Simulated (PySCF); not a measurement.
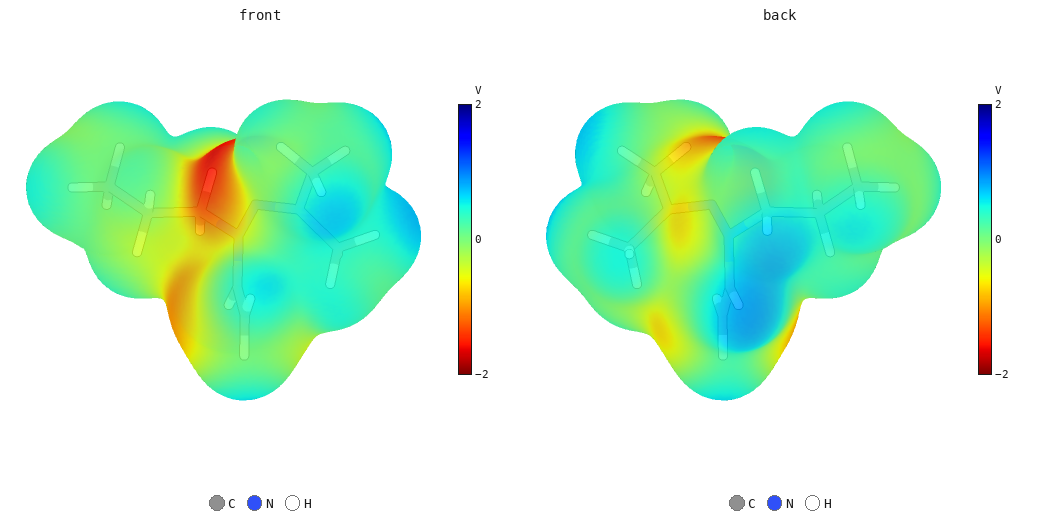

C$_{8}$H$_{16}$N$_{2}$ (SMILES C=CN(CCC)N=C(C)C). The molecular electrostatic potential painted on the density surface at 0.002 e/bohr³, seen from the front and from behind; the colour scale runs from red (negative) to blue (positive).

Geometry: GFN2-xTB.

Theory: PySCF 2.14.0, PBE0/pcSseg-1, SCF density, gas phase, non-relativistic.

Input

```
{"job": {"kind": "nmr", "xc": "PBE0", "basis": "pcSseg-1"}, "charge": 0, "multiplicity": 1}
C     -0.696133     2.341716    -0.238217
C     -0.029149     1.403408    -0.907739
N      0.089026     0.069264    -0.579367
C      1.389721    -0.546465    -0.758315
C      2.412904    -0.087728     0.284968
C      3.756330    -0.776703     0.090604
N     -0.648526    -0.550898     0.394732
C     -1.919289    -0.514233     0.412322
C     -2.587865    -1.251129     1.530934
C     -2.816480     0.166037    -0.578349
H     -1.178797     2.140200     0.701957
H     -0.747804     3.348276    -0.609714
H      0.517614     1.656070    -1.808973
H      1.745744    -0.304642    -1.764413
H      1.251785    -1.627656    -0.685422
H      2.014980    -0.313660     1.275671
H      2.535968     0.995348     0.211450
H      4.166044    -0.545093    -0.890491
H      4.467563    -0.448534     0.844644
H      3.645470    -1.855902     0.169127
H     -3.226907    -2.038210     1.132995
H     -1.841659    -1.692369     2.184486
H     -3.213572    -0.569833     2.106354
H     -2.403045     0.058216    -1.581169
H     -2.892913     1.236325    -0.378931
H     -3.812055    -0.269192    -0.545869
```

Command:

```sh
OMP_NUM_THREADS=1 python probes_run.py task.json out
```

**Where is the surface potential most negative and most positive?**

The most negative region (about −1.5 V) lies over N7, the most positive (about +0.8 V) over H13 and H14. N7 is a likely acceptor of a hydrogen bond.

Time and hardware: the PBE0/pcSseg-1 NMR shielding run behind this (26 atoms in its input) took 63 s (wall time) on one thread of Arm Neoverse V2, with a peak memory of 1.1 GiB. The host was shared, so the time is rough.
